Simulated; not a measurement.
# ScAlCu: one candidate of a structure search

Where does this trial cell of ScAlCu go when cell and atoms are let free?

Method: DFT PBE, scalar-relativistic, plane waves, PAW.

## (1) The starting structure

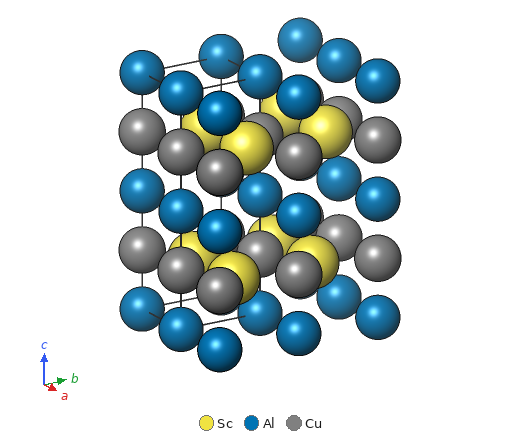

Start, viewed slightly off an axis; scandium yellow, aluminium blue, copper grey. 2×2×1 cells are drawn. Atoms on the faces are drawn again on the opposite ones.

Structure file:

```cif
data_structure
_symmetry_space_group_name_H-M 'P 1'
_symmetry_Int_Tables_number 1
_cell_length_a 3.7794
_cell_length_b 3.7794
_cell_length_c 7.5636
_cell_angle_alpha 90.000
_cell_angle_beta 90.000
_cell_angle_gamma 120.000
_cell_volume 93.56
loop_
_atom_site_label
_atom_site_type_symbol
_atom_site_fract_x
_atom_site_fract_y
_atom_site_fract_z
_atom_site_occupancy
Sc1 Sc 0.33333 0.66667 0.75000 1
Sc2 Sc 0.66667 0.33333 0.25000 1
Al1 Al 0.00000 0.00000 0.00000 1
Al2 Al 0.00000 0.00000 0.50000 1
Cu1 Cu 0.00000 0.00000 0.25000 1
Cu2 Cu 0.00000 0.00000 0.75000 1
```

The cell is invented: random cell by space group and Wyckoff sites (P6_3/mmc, No. 194). Lengths come from tabulated atomic sizes and are only a guess.

## (2) A first look at the guess

input.yaml

```yaml
crystal:
  lattice:
    - [3.77939156, 0.0, 0.0]
    - [-1.88969578, 3.2730491, 0.0]
    - [0.0, 0.0, 7.56357242]
  atoms:
    - { symbol: Sc, position: [0.33333333, 0.66666667, 0.75] }
    - { symbol: Sc, position: [0.66666667, 0.33333333, 0.25] }
    - { symbol: Al, position: [0.0, 0.0, 0.0] }
    - { symbol: Al, position: [0.0, 0.0, 0.5] }
    - { symbol: Cu, position: [0.0, 0.0, 0.25] }
    - { symbol: Cu, position: [0.0, 0.0, 0.75] }
basis:
  ecutwfc: 420
kpoints:
  mp_grid: { grid: [6, 6, 2] }
hamiltonian:
  xc: pbe
scf:
  occupations: { method: gaussian, width: 0.1 }
  lower_state_search: "off"
output:
  forces: true
  stress: true
  eigenvalues: true
```

The run is started by

```console
$ dft run input.yaml --threads 1 --pin off --max-ram 2560MiB --backend cpu --events-out ev --progress --plain --runs-dir out
```

Output, shortened:

```text
Warning: RAYON_NUM_THREADS=1 ignored (pool sized by the plan → 1); use --threads N
[...]
Pseudopotentials: kind: paw
Pseudopotential: Sc, paw, valence charge 11, recommended cutoff 420 eV (normal), Sc.paw
Pseudopotential: Al, paw, valence charge 3, recommended cutoff 420 eV (normal), Al.paw
Pseudopotential: Cu, paw, valence charge 19, recommended cutoff 420 eV (normal), Cu.paw
Functional definition: PBE
[...]
Crystal: 6 atoms, lattice volume = 93.562 Å³
Basis set: ecut = 420 eV, 1825 PW (Γ), exchange–correlation on 54×54×108 points (8 copies of the dense FFT grid, shifted against one another)
Bands: 40, of which v1, the nominal top of the filled ones, is band 33 counted from 1 (32 counted from 0)
[...]
SCF converged after 8 iterations
Free energy (F): -18586.037727 eV
[...]
E sigma→0 (E₀):  -18586.026517 eV
Entropy (-TS):   -0.022420 eV (-3.737 meV/atom)
Fermi energy:    12.025719 eV
[...]
--- Forces (eV/Å), atoms counted from 1 ---
  atom   1  Sc    -0.00000000     0.00000000     0.00000000
  atom   2  Sc    -0.00000000    -0.00000000     0.00000000
  atom   3  Al     0.00000000     0.00000000     0.00000000
  atom   4  Al    -0.00000000    -0.00000000     0.00000000
  atom   5  Cu    -0.00000000    -0.00000000     0.00000000
  atom   6  Cu     0.00000000     0.00000000     0.00000000
[...]
--- Stress (GPa, compression-positive) ---
       43.997559       0.000000       0.000000
        0.000000      43.997559       0.000000
        0.000000       0.000000     109.592372
  P = ⅓ Tr σ = 65.8625 GPa (658.625 kbar)
--- Band table (eV; the first three rows and the last of 14) ---
[...]
```

It took 4.9 s on 1 thread of Arm Neoverse V1, shared host; peak memory 0.36 GiB.

The probe gives pressure 65.9 GPa, largest force 0.00 eV/Å, gap on this mesh none (metal). A cheap, loose relaxation comes first.

(Part 1 of 3 ends here.)
